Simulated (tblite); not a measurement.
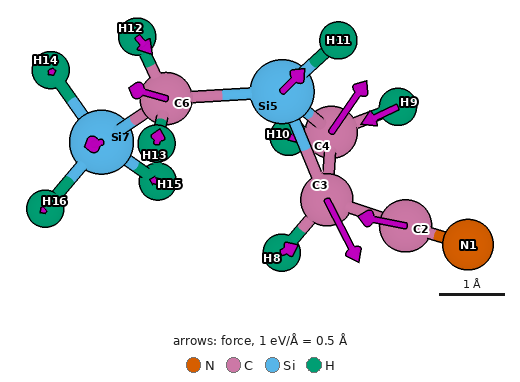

Starting geometry of C4H9NSi2 with the computed forces as purple arrows. Style: ball-and-stick. Shown from a free direction.

The calculation used tblite, GFN2-xTB geometry optimisation, gas phase. 

What follows when this structure is relaxed?

Answer. It isn't relaxed: the largest force vector, on C3, is 2.62 eV/Å. The final displacements have little in common with the starting forces (cosine between the two patterns 0.07). The energy falls by 0.477 eV in 119 geometry steps. The atom that moves furthest after the best rigid fit is H15 (1.60 Å). By element the largest moves are H 1.60 Å, N 0.51 Å, C 0.37 Å, Si 0.25 Å. Among the contacts that change: C3–C4 1.489 → 1.548 Å, C2–C3 1.463 → 1.405 Å, Si5–C6 1.837 → 1.890 Å, C4–H9 1.126 → 1.082 Å. Bond angles that change, for instance: C3–Si5–C6 110.9° → 118.2°, Si5–C4–H9 113.3° → 120.0°, Si5–C6–H12 113.5° → 107.7°. Among other motions, torsion angles change about C6–Si7 by about 45°, Si5–C6 by about 25°.

Cost: the GFN2-xTB geometry optimisation behind this (16 atoms in its input) needed 1.5 s of wall time on one thread of Arm Neoverse N1, with a peak memory of 0.18 GiB. The host was shared with other jobs, which can slow a run.
